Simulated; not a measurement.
# MgBe2SeO2: what a guessed cell relaxes into

The task: take a trial cell of MgBe2SeO2 to zero force and stress.

Program: an electronic-structure code. Level of theory: DFT PBE, scalar-relativistic, plane waves, PAW. These are calculated values, not measurements.

### Step 1. The starting structure

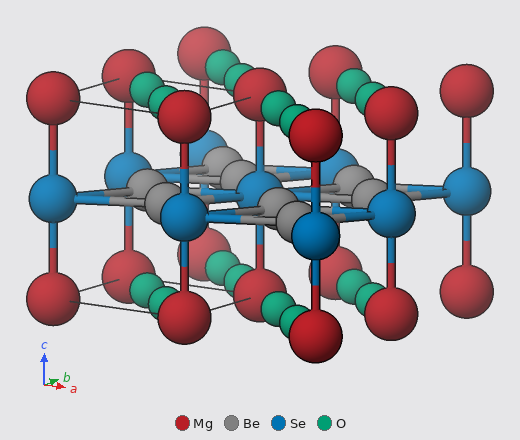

The starting structure, seen slightly off an axis (magnesium red, beryllium grey, selenium blue, oxygen teal). 2×2×1 cells are drawn. Atoms on the faces are drawn again on the opposite ones.

As a file:

```
CELL_PARAMETERS angstrom
4.51152 0.00000 0.00000
-2.25576 3.90709 0.00000
0.00000 0.00000 4.35624
ATOMIC_POSITIONS crystal
Mg 0.00000 0.00000 0.00000
Be 0.33333 0.66667 0.50000
Be 0.66667 0.33333 0.50000
Se 0.00000 0.00000 0.50000
O 0.33333 0.66667 0.00000
O 0.66667 0.33333 0.00000
```

A structure generator made this guess: random cell by space group and Wyckoff sites (P6/mmm, No. 191). Lengths come from tabulated atomic sizes and are only a guess.

### Step 2. A first look at the guess

input.yaml reads:

```yaml
crystal:
  lattice:
    - [4.51151955, 0.0, 0.0]
    - [-2.25575977, 3.90709054, 0.0]
    - [0.0, 0.0, 4.35623611]
  atoms:
    - { symbol: Mg, position: [0.0, 0.0, 0.0] }
    - { symbol: Be, position: [0.33333333, 0.66666667, 0.5] }
    - { symbol: Be, position: [0.66666667, 0.33333333, 0.5] }
    - { symbol: Se, position: [0.0, 0.0, 0.5] }
    - { symbol: O, position: [0.33333333, 0.66666667, 0.0] }
    - { symbol: O, position: [0.66666667, 0.33333333, 0.0] }
basis:
  ecutwfc: 420
kpoints:
  mp_grid: { grid: [6, 6, 4] }
hamiltonian:
  xc: pbe
scf:
  occupations: { method: gaussian, width: 0.1 }
  lower_state_search: "off"
output:
  forces: true
  stress: true
  eigenvalues: true
```

On the command line:

```bash
> dft run input.yaml --threads 1 --pin off --max-ram 2560MiB --backend cpu --events-out ev --progress --plain --runs-dir out
```

Standard output, shortened:

```text
Warning: RAYON_NUM_THREADS=1 ignored (pool sized by the plan → 1); use --threads N
[...]
Pseudopotentials: kind: paw
Pseudopotential: Mg, paw, valence charge 10, recommended cutoff 420 eV (normal), Mg.paw
Pseudopotential: Be, paw, valence charge 2, recommended cutoff 420 eV (normal), Be.paw
Pseudopotential: Se, paw, valence charge 16, recommended cutoff 420 eV (normal), Se.paw
Pseudopotential: O, paw, valence charge 6, recommended cutoff 420 eV (normal), O.paw
Functional definition: PBE
[...]
Crystal: 6 atoms, lattice volume = 76.787 Å³
Basis set: ecut = 420 eV, 1521 PW (Γ), exchange–correlation on 64×64×60 points (8 copies of the dense FFT grid, shifted against one another)
[...]
SCF converged after 7 iterations
Free energy (F): -8709.052910 eV
[...]
E sigma→0 (E₀):  -8709.041576 eV
Entropy (-TS):   -0.022669 eV (-3.778 meV/atom)
Fermi energy:    7.242348 eV
[...]
--- Forces (eV/Å), atoms counted from 1 ---
  atom   1  Mg    -0.00000000     0.00000000     0.00000000
  atom   2  Be    -0.00000000     0.00000000     0.00000000
  atom   3  Be     0.00000000    -0.00000000     0.00000000
  atom   4  Se    -0.00000000    -0.00000000     0.00000000
  atom   5  O     -0.00000000     0.00000000     0.00000000
  atom   6  O      0.00000000    -0.00000000     0.00000000
[...]
--- Stress (GPa, compression-positive) ---
       -6.730877       0.000000       0.000000
        0.000000      -6.730877       0.000000
        0.000000       0.000000      -0.373704
  P = ⅓ Tr σ = -4.6118 GPa (-46.118 kbar)
--- Band table (eV; the first three rows and the last of 21) ---
[... band rows left out ...]
[...]
```

It took 1.4 s on 1 thread of Intel Xeon 6975P-C (Granite Rapids), shared host; peak memory 0.41 GiB.

Read-out: pressure -4.6 GPa, largest force 0.00 eV/Å, gap on this mesh none (metal). A cheap, loose relaxation comes first.

### Step 3. Spin check on a coarse mesh

Edit input.yaml of step 2 so:

```diff
@@ -10,4 +10,4 @@
     - { symbol: Se, position: [0.0, 0.0, 0.5] }
-    - { symbol: O, position: [0.33333333, 0.66666667, 0.0] }
-    - { symbol: O, position: [0.66666667, 0.33333333, 0.0] }
+    - { symbol: O, position: [0.33333333, 0.66666667, 0.0], spin: 1.0 }
+    - { symbol: O, position: [0.66666667, 0.33333333, 0.0], spin: 1.0 }
 basis:
@@ -25 +25,4 @@
   eigenvalues: true
+  populations: true
+magnetization:
+  spin_polarized: true
```

On the command line:

```bash
> dft run input.yaml --threads 1 --pin off --max-ram 2560MiB --backend cpu --events-out ev --progress --plain --runs-dir out
```

Standard output, shortened:

```text
[...]
SCF converged after 19 iterations
Magnetization: 0.4532 μB (21.2266 up, 20.7734 down)
Absolute magnetization: 0.6079 μB (∫|ρ↑−ρ↓|, with the PAW one-centre terms)
Spin contamination: 0.0338 ħ² per cell (⟨S²⟩ above its minimum at these occupations)
[...]
        0.000000       0.000000       0.364249
  P = ⅓ Tr σ = -4.3947 GPa (-43.947 kbar)
--- Band table (eV; the first three rows and the last of 42) ---
[... band rows left out ...]
[...]
--- Löwdin populations: 6 sites ---
  site symbol       q [e]    m [muB]
     0     Mg      8.4732    -0.0096
     1     Be      0.7685    -0.0108
     2     Be      0.7685    -0.0108
     3     Se     17.0227    -0.0037
     4      O      7.0403     0.2672
     5      O      7.0403     0.2672
  spilling = 0.021109 (of n_electrons = 42.000000)
```

Run time: 5.3 s. Hardware: 1 thread of Intel Xeon 6975P-C (Granite Rapids), shared host; peak memory 0.45 GiB.

Per atom:

```
atom  moment in the atom's sphere (μB)  Löwdin electrons
 Mg1                              0.00              8.47
 Be2                             -0.01              0.77
 Be3                             -0.01              0.77
 Se4                             -0.01             17.02
  O5                              0.25              7.04
  O6                              0.25              7.04
```

The Löwdin counts miss 0.89 of the 42 electrons, which the atomic orbitals do not span, so they are no charges.

The same cell is solved with trial moments on O. The largest site moment that stays is 0.25 μB and the cell's total 0.45 μB. The workflow keeps spin only above 0.25 μB on a site, so the next run goes without spin, although a moment survived, so a magnetic state may lie a little lower.

(Part 1 of 3 ends here.)
